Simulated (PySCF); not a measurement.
**C$_{5}$H$_{4}$F$_{2}$: density, localisation and related maps**

Input

```
{"job": {"kind": "nmr", "xc": "PBE0", "basis": "pcSseg-1"}, "charge": 0, "multiplicity": 1}
C      3.048509     0.257580    -0.299290
C      1.887802    -0.012530    -0.152902
C      0.542572    -0.394265     0.043278
F      0.374886    -1.651248     0.522853
C     -0.518830     0.366916    -0.213293
C     -1.925746    -0.086891    -0.006995
F     -2.761140     0.990907     0.134859
H      4.054379     0.522014    -0.438522
H     -0.378235     1.365098    -0.594684
H     -2.028209    -0.702189     0.894033
H     -2.290565    -0.652721    -0.875380
```

Command:

```sh
OMP_NUM_THREADS=1 python probes_run.py task.json out
```

Geometry: GFN2-xTB.

Level of theory: PBE0/pcSseg-1, SCF density, gas phase, non-relativistic (PySCF).

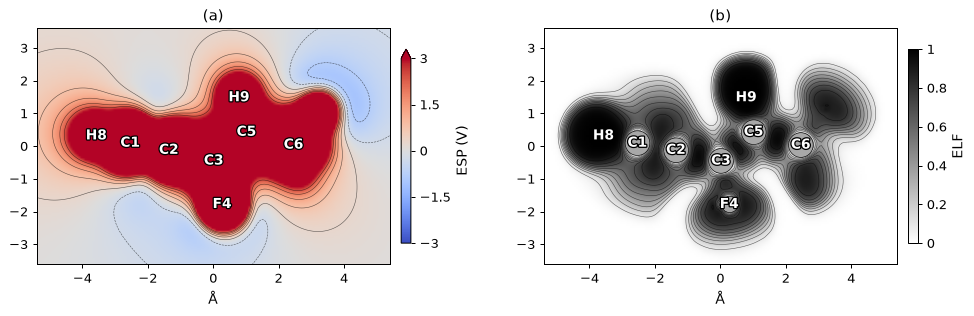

Figure 1. (a) molecular electrostatic potential; (b) electron localisation function on the plane of atoms C3, C5 and C6. Grey discs cover the atomic cores in the ELF map.

**What does the map show?**

The section cuts through C, F and H sites.
C–C (1.20 Å): the ELF peaks at about 0.85 between the atoms (a multiple bond).
C–F (1.36 Å): the ELF peaks at about 0.85 between the atoms; a polar covalent bond.
C–H (1.05 Å): the ELF climbs to about 1 towards the hydrogen, as it does in any bond to H (an ordinary covalent bond to hydrogen).
C–C (1.33 Å): the ELF peaks at about 0.95 between the atoms: a short, multiple covalent bond.
The ELF also peaks beside F4 and F7, away from the bonds: lone-pair regions.
In this plane, outside the dense part of the molecule, the potential is most negative (−1.0 V) near F7, which lies off the plane.

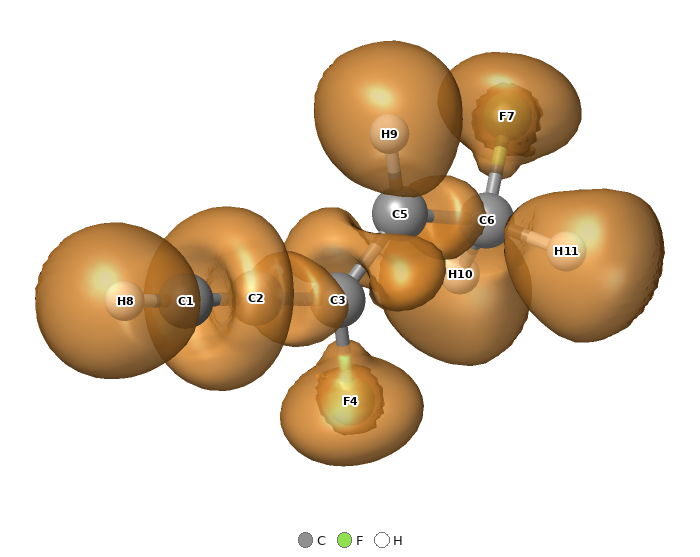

Figure 2. Isosurface of the electron localisation function at 0.75 (orange), seen at an oblique angle. Only the valence region is drawn (cores and ρ < 0.01 e/Å³ removed).

**Identify the bonds, lone pairs and shells in this picture.**

The ELF exceeds this value in four regions between bonded C–C atoms (shared pairs), four regions around hydrogen nuclei and two regions on F in which the atom's valence shell and bonds are merged.

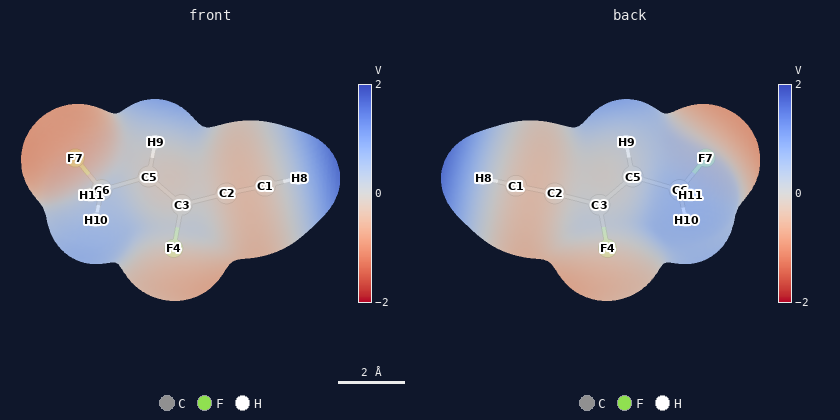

Figure 3. The electrostatic potential painted on the density surface at 0.001 e/bohr³, seen from the front and from behind; red is negative and blue positive.

**Describe the electrostatic potential map.**

The most negative region (about −0.9 V) lies over F7, the most positive (about +1.5 V) over H8.

Timing: the PBE0/pcSseg-1 NMR shielding run behind this (11 atoms in its input) needed 29 s of wall time on one thread of Arm Neoverse N1, with a peak memory of 0.75 GiB. The host was shared, so the time is rough.
